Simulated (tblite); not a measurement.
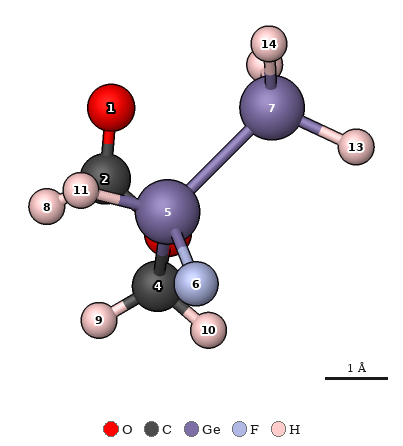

The starting structure (ball-and-stick view, seen at a tilt; atoms are numbered from 1 in the order of the input). Sticks mark near contacts. Bond lengths as drawn: C–Ge 2.02 Å, C–H 1.09 to 1.11 Å, C–O 1.19 to 1.44 Å, F–Ge 1.78 Å, Ge–Ge 2.41 Å and Ge–H 1.49 to 1.53 Å.

C2H7FGe2O2: saddle-point search

C2H7FGe2O2, SMILES O=CO[CH2][Ge@@H]([F])[GeH3], computed with GFN2-xTB saddle search (eigenvector following) and harmonic vibrations, gas phase (tblite 0.8.0).

**Input**
```
{"job": {"xc": "GFN2-xTB", "basis": "xTB", "kind": "saddle"}, "charge": 0, "multiplicity": 1}
O      1.183770     1.916370     0.138011
C      1.792270     0.959617     0.501545
O      1.246975    -0.032963     1.220995
C      1.005286    -1.187190     0.399222
Ge    -0.411894    -0.623901    -0.927555
F     -1.112810    -2.193841    -1.402819
Ge    -2.055213     0.807968     0.092181
H      2.865605     0.801202     0.266320
H      1.941186    -1.541121    -0.048344
H      0.632104    -1.953000     1.079168
H      0.253358    -0.267214    -2.260411
H     -1.444707     1.904216     0.889312
H     -2.938092    -0.008670     0.991386
H     -2.957838     1.418527    -0.939010
```

The first line tells a small driver script what to run in tblite; the rest is the geometry in Å.

Command:
```bash
OMP_NUM_THREADS=1 python <driver script> task.json out
```

**Output**
```
step      E/eV     max force
  0    -669.23296   0.0840
  1    -669.23427   0.2197
  2    -669.23269   0.0430
  3    -669.23406   0.1004
  4    -669.23302   0.0212
  5    -669.23387   0.0112
  6    -669.23511   0.0137
  7    -669.23659   0.0228
  8    -669.23835   0.0250
  9    -669.24036   0.0258
 10    -669.24261   0.0267
 11    -669.24514   0.0234
 12    -669.24898   0.0371
 13    -669.25331   0.0443
 14    -669.25813   0.0457
 15    -669.26341   0.0478
 16    -669.26914   0.0402
 17    -669.27760   0.0636
 18    -669.28661   0.0731
 19    -669.29579   0.0757
 20    -669.30454   0.0767
 21    -669.31265   0.0619
 22    -669.32050   0.0894
 23    -669.32853   0.0621
 24    -669.33283   0.0604
 25    -669.33385   0.1084
 26    -669.33449   0.0075
 27    -669.33560   0.0191
 28    -669.33629   0.0189
 29    -669.33659   0.0188
 30    -669.33664   0.0033
lowest wavenumbers (cm-1): -226.8 34.4 75.3 110.8 127.2 139.8
```

**Trajectory as extended XYZ (Å, eV, eV/Å), 12 frames, from step=0 to step=30**
```
14
Properties=species:S:1:pos:R:3:forces:R:3 step=0 energy=-669.23296
O     1.1838    1.9164    0.1380    0.0110   0.0200   0.0220
C     1.7923    0.9596    0.5015    0.0160  -0.0150  -0.0050
O     1.2470   -0.0330    1.2210   -0.0770   0.0330  -0.0060
C     1.0053   -1.1872    0.3992    0.0570  -0.0220   0.0230
Ge   -0.4119   -0.6239   -0.9276    0.0040  -0.0010   0.0120
F    -1.1128   -2.1938   -1.4028   -0.0020  -0.0020   0.0000
Ge   -2.0552    0.8080    0.0922   -0.0130   0.0130   0.0130
H     2.8656    0.8012    0.2663   -0.0160  -0.0190  -0.0240
H     1.9412   -1.5411   -0.0483   -0.0060   0.0140   0.0040
H     0.6321   -1.9530    1.0792    0.0080  -0.0150  -0.0070
H     0.2534   -0.2672   -2.2604   -0.0050  -0.0030  -0.0290
H    -1.4447    1.9042    0.8893    0.0040   0.0010   0.0070
H    -2.9381   -0.0087    0.9914    0.0040  -0.0060  -0.0020
H    -2.9578    1.4185   -0.9390    0.0130   0.0000  -0.0080
14
Properties=species:S:1:pos:R:3:forces:R:3 step=2 energy=-669.23269
O     1.1680    1.8946    0.1084   -0.0040   0.0190   0.0020
C     1.7860    0.9578    0.5057    0.0130  -0.0150   0.0040
O     1.2419   -0.0357    1.2261   -0.0390   0.0180  -0.0020
C     1.0111   -1.1854    0.3940    0.0270  -0.0110   0.0120
Ge   -0.4125   -0.6244   -0.9283    0.0020   0.0000   0.0080
F    -1.1217   -2.1971   -1.3836   -0.0020  -0.0030   0.0000
Ge   -2.0497    0.8125    0.0948   -0.0010   0.0010   0.0050
H     2.8677    0.8179    0.3015   -0.0030  -0.0100  -0.0120
H     1.9508   -1.5248   -0.0559    0.0000   0.0070   0.0010
H     0.6453   -1.9618    1.0658    0.0050  -0.0080  -0.0040
H     0.2367   -0.2831   -2.2738   -0.0030  -0.0020  -0.0160
H    -1.4415    1.8996    0.9055    0.0070   0.0050   0.0110
H    -2.9441   -0.0055    0.9802   -0.0050  -0.0090   0.0010
H    -2.9380    1.4354   -0.9403    0.0030   0.0070  -0.0110
14
Properties=species:S:1:pos:R:3:forces:R:3 step=5 energy=-669.23387
O     1.1589    1.8775    0.0640    0.0050  -0.0070  -0.0010
C     1.7759    0.9609    0.5077    0.0020   0.0060  -0.0020
O     1.2194   -0.0285    1.2254   -0.0010   0.0010  -0.0020
C     1.0137   -1.1801    0.3873    0.0050   0.0010   0.0000
Ge   -0.4158   -0.6317   -0.9354    0.0000  -0.0010   0.0010
F    -1.1338   -2.2087   -1.3644    0.0000  -0.0010   0.0020
Ge   -2.0385    0.8135    0.1001    0.0000   0.0020   0.0010
H     2.8674    0.8353    0.3507   -0.0110   0.0020  -0.0010
H     1.9623   -1.4987   -0.0586   -0.0010   0.0010   0.0000
H     0.6585   -1.9669    1.0524    0.0010  -0.0010   0.0010
H     0.2156   -0.3101   -2.2950   -0.0010  -0.0020  -0.0010
H    -1.4246    1.8780    0.9380    0.0000  -0.0070   0.0050
H    -2.9532   -0.0086    0.9621   -0.0040   0.0000  -0.0050
H    -2.9058    1.4682   -0.9343    0.0070   0.0050   0.0010
14
Properties=species:S:1:pos:R:3:forces:R:3 step=8 energy=-669.23835
O     1.1339    1.8824    0.0417   -0.0020  -0.0020  -0.0010
C     1.7614    0.9746    0.4888   -0.0030   0.0020  -0.0020
O     1.2183   -0.0144    1.2171    0.0010   0.0030  -0.0020
C     1.0229   -1.1757    0.3898    0.0010   0.0000   0.0010
Ge   -0.4214   -0.6514   -0.9270   -0.0010  -0.0020   0.0010
F    -1.1388   -2.2352   -1.3310    0.0000  -0.0030   0.0030
Ge   -2.0307    0.8096    0.1073   -0.0110   0.0090   0.0050
H     2.8527    0.8573    0.3260   -0.0020   0.0020  -0.0030
H     1.9727   -1.4856   -0.0593    0.0010   0.0010   0.0000
H     0.6815   -1.9616    1.0632    0.0030   0.0010   0.0010
H     0.1973   -0.3444   -2.2962   -0.0010  -0.0030   0.0000
H    -1.4133    1.7972    1.0341   -0.0080  -0.0190  -0.0010
H    -3.0255   -0.0124    0.8783    0.0030   0.0110  -0.0170
H    -2.8110    1.5596   -0.9328    0.0200   0.0000   0.0150
14
Properties=species:S:1:pos:R:3:forces:R:3 step=10 energy=-669.24261
O     1.1123    1.8850    0.0320   -0.0030  -0.0030   0.0000
C     1.7509    0.9830    0.4755   -0.0040   0.0030  -0.0030
O     1.2224   -0.0073    1.2124    0.0020   0.0030  -0.0030
C     1.0297   -1.1741    0.3923    0.0020   0.0000   0.0010
Ge   -0.4246   -0.6640   -0.9194   -0.0010  -0.0030   0.0010
F    -1.1405   -2.2518   -1.3095    0.0000  -0.0030   0.0040
Ge   -2.0261    0.8078    0.1115   -0.0110   0.0090   0.0050
H     2.8413    0.8730    0.3018   -0.0040   0.0030  -0.0040
H     1.9789   -1.4805   -0.0605    0.0010   0.0010   0.0000
H     0.6968   -1.9585    1.0717    0.0030   0.0010   0.0010
H     0.1876   -0.3644   -2.2933   -0.0020  -0.0050   0.0000
H    -1.4122    1.7425    1.0940   -0.0080  -0.0210   0.0010
H    -3.0717   -0.0077    0.8198    0.0020   0.0110  -0.0190
H    -2.7446    1.6169   -0.9283    0.0220   0.0020   0.0150
14
Properties=species:S:1:pos:R:3:forces:R:3 step=13 energy=-669.25331
O     1.0654    1.8886    0.0141   -0.0030  -0.0080   0.0020
C     1.7263    0.9988    0.4505   -0.0080   0.0050  -0.0040
O     1.2274    0.0056    1.2035    0.0020   0.0060  -0.0060
C     1.0416   -1.1719    0.3966    0.0020   0.0000   0.0000
Ge   -0.4302   -0.6886   -0.9062   -0.0020  -0.0040   0.0020
F    -1.1429   -2.2833   -1.2719   -0.0010  -0.0050   0.0060
Ge   -2.0140    0.8054    0.1194   -0.0170   0.0190   0.0080
H     2.8147    0.9045    0.2561   -0.0080   0.0060  -0.0050
H     1.9903   -1.4712   -0.0618    0.0020   0.0020  -0.0010
H     0.7243   -1.9531    1.0870    0.0050   0.0020   0.0010
H     0.1718   -0.4024   -2.2879   -0.0020  -0.0070   0.0000
H    -1.4131    1.6370    1.1996   -0.0150  -0.0310  -0.0060
H    -3.1476    0.0118    0.7104    0.0100   0.0220  -0.0260
H    -2.6139    1.7187   -0.9094    0.0340  -0.0050   0.0280
14
Properties=species:S:1:pos:R:3:forces:R:3 step=16 energy=-669.26914
O     1.0051    1.8893   -0.0040   -0.0080  -0.0050   0.0010
C     1.6931    1.0156    0.4237   -0.0100   0.0050  -0.0040
O     1.2309    0.0186    1.1937    0.0010   0.0050  -0.0050
C     1.0534   -1.1702    0.4006    0.0030   0.0000   0.0000
Ge   -0.4357   -0.7161   -0.8935   -0.0020  -0.0060   0.0020
F    -1.1444   -2.3177   -1.2339   -0.0010  -0.0070   0.0090
Ge   -1.9965    0.8044    0.1278   -0.0070   0.0130   0.0050
H     2.7787    0.9422    0.2058   -0.0090   0.0080  -0.0050
H     2.0019   -1.4619   -0.0627    0.0030   0.0030  -0.0020
H     0.7526   -1.9473    1.1028    0.0070   0.0010   0.0000
H     0.1581   -0.4443   -2.2820   -0.0040  -0.0100   0.0000
H    -1.4208    1.5184    1.3015   -0.0090  -0.0280   0.0040
H    -3.2129    0.0506    0.5924    0.0020   0.0180  -0.0250
H    -2.4633    1.8183   -0.8723    0.0340   0.0040   0.0210
14
Properties=species:S:1:pos:R:3:forces:R:3 step=19 energy=-669.29579
O     0.9056    1.8824   -0.0278    0.0100  -0.0310   0.0160
C     1.6371    1.0384    0.3900   -0.0230   0.0140  -0.0060
O     1.2332    0.0332    1.1809    0.0070   0.0200  -0.0160
C     1.0681   -1.1690    0.4031    0.0030   0.0000  -0.0010
Ge   -0.4434   -0.7555   -0.8794   -0.0040  -0.0060   0.0020
F    -1.1466   -2.3665   -1.1827   -0.0020  -0.0100   0.0120
Ge   -1.9640    0.8072    0.1385   -0.0270   0.0430   0.0120
H     2.7188    1.0056    0.1441   -0.0200   0.0120  -0.0010
H     2.0172   -1.4490   -0.0660    0.0040   0.0050  -0.0040
H     0.7901   -1.9416    1.1196    0.0090   0.0010  -0.0020
H     0.1427   -0.5076   -2.2763   -0.0050  -0.0150  -0.0020
H    -1.4345    1.3552    1.4228   -0.0280  -0.0440  -0.0320
H    -3.2774    0.1274    0.4359    0.0310   0.0410  -0.0300
H    -2.2468    1.9398   -0.8029    0.0450  -0.0300   0.0530
14
Properties=species:S:1:pos:R:3:forces:R:3 step=21 energy=-669.31265
O     0.8403    1.8721   -0.0486    0.0140  -0.0280   0.0180
C     1.6041    1.0524    0.3605   -0.0190   0.0130  -0.0020
O     1.2463    0.0466    1.1713    0.0070   0.0160  -0.0160
C     1.0737   -1.1658    0.4094    0.0030   0.0010  -0.0020
Ge   -0.4469   -0.7763   -0.8702   -0.0030  -0.0060   0.0010
F    -1.1393   -2.3951   -1.1554   -0.0040  -0.0090   0.0160
Ge   -1.9472    0.8078    0.1445   -0.0210   0.0410   0.0100
H     2.6801    1.0486    0.0894   -0.0170   0.0110   0.0040
H     2.0200   -1.4527   -0.0613    0.0040   0.0070  -0.0060
H     0.8015   -1.9273    1.1398    0.0110  -0.0010  -0.0050
H     0.1426   -0.5407   -2.2683   -0.0070  -0.0160  -0.0040
H    -1.4578    1.2309    1.4915   -0.0260  -0.0320  -0.0350
H    -3.3109    0.1893    0.3303    0.0280   0.0340  -0.0220
H    -2.1063    2.0102   -0.7330    0.0310  -0.0320   0.0430
14
Properties=species:S:1:pos:R:3:forces:R:3 step=24 energy=-669.33283
O     0.7782    1.8795    0.0258   -0.0220   0.0130  -0.0040
C     1.5826    1.0854    0.4049    0.0180  -0.0260   0.0120
O     1.2763    0.0260    1.1654    0.0130  -0.0060  -0.0310
C     1.1155   -1.1594    0.3585    0.0290  -0.0290   0.0090
Ge   -0.4763   -0.8228   -0.8533    0.0000  -0.0370  -0.0320
F    -1.1959   -2.4565   -0.9618    0.0200   0.0430   0.0090
Ge   -1.9333    0.8310    0.1176   -0.0010  -0.0260  -0.0070
H     2.6603    1.1627    0.1509   -0.0170  -0.0070   0.0130
H     2.0522   -1.3837   -0.1669   -0.0480   0.0180   0.0280
H     0.9120   -1.9630    1.0684    0.0140   0.0430  -0.0400
H     0.0337   -0.7146   -2.3031   -0.0180  -0.0120   0.0410
H    -1.5398    1.1014    1.5299    0.0050   0.0040   0.0240
H    -3.3514    0.3217    0.1390   -0.0040   0.0000  -0.0080
H    -1.9141    2.0923   -0.6751    0.0100   0.0220  -0.0130
14
Properties=species:S:1:pos:R:3:forces:R:3 step=27 energy=-669.33560
O     0.7647    1.8842    0.0695    0.0010  -0.0030   0.0040
C     1.5792    1.0927    0.4336    0.0000  -0.0070   0.0040
O     1.2862    0.0099    1.1647    0.0040   0.0020  -0.0140
C     1.1326   -1.1577    0.3315    0.0090  -0.0070   0.0030
Ge   -0.4869   -0.8373   -0.8473    0.0000  -0.0090  -0.0080
F    -1.2169   -2.4661   -0.8831    0.0040   0.0100   0.0030
Ge   -1.9289    0.8404    0.1049   -0.0010  -0.0010  -0.0010
H     2.6571    1.1947    0.1911   -0.0060  -0.0020   0.0060
H     2.0627   -1.3491   -0.2152   -0.0130   0.0060   0.0080
H     0.9587   -1.9813    1.0241    0.0050   0.0130  -0.0130
H    -0.0169   -0.7838   -2.3105   -0.0050  -0.0040   0.0100
H    -1.5681    1.0892    1.5317    0.0000   0.0000   0.0000
H    -3.3563    0.3557    0.0823    0.0010   0.0010  -0.0020
H    -1.8672    2.1085   -0.6772    0.0020   0.0010  -0.0010
14
Properties=species:S:1:pos:R:3:forces:R:3 step=30 energy=-669.33664
O     0.7560    1.8903    0.1286    0.0020  -0.0020   0.0010
C     1.5773    1.0993    0.4780   -0.0020   0.0000   0.0000
O     1.2925   -0.0136    1.1647    0.0000   0.0000  -0.0020
C     1.1537   -1.1546    0.2934    0.0010  -0.0010   0.0010
Ge   -0.5016   -0.8553   -0.8417    0.0010  -0.0010  -0.0010
F    -1.2456   -2.4764   -0.7827    0.0010   0.0020   0.0000
Ge   -1.9241    0.8533    0.0862   -0.0010   0.0010   0.0000
H     2.6574    1.2294    0.2606    0.0000   0.0000   0.0000
H     2.0758   -1.2967   -0.2801   -0.0030   0.0010   0.0010
H     1.0210   -2.0070    0.9588    0.0010   0.0020  -0.0020
H    -0.0846   -0.8725   -2.3212    0.0000   0.0000   0.0010
H    -1.5942    1.0928    1.5220    0.0000   0.0000  -0.0020
H    -3.3586    0.3912    0.0284    0.0020   0.0010   0.0000
H    -1.8252    2.1198   -0.6949    0.0000  -0.0010   0.0010
```

**Summary**

```csv
quantity,value
outcome,converged
total energy,−669.3366 eV
point group,C1
hardware,"1 CPU thread, shared host"
wall time,6.5 s
peak memory,0.19 GiB
```

Hardware used: one thread of Arm Neoverse V1. The machine was shared with other jobs.
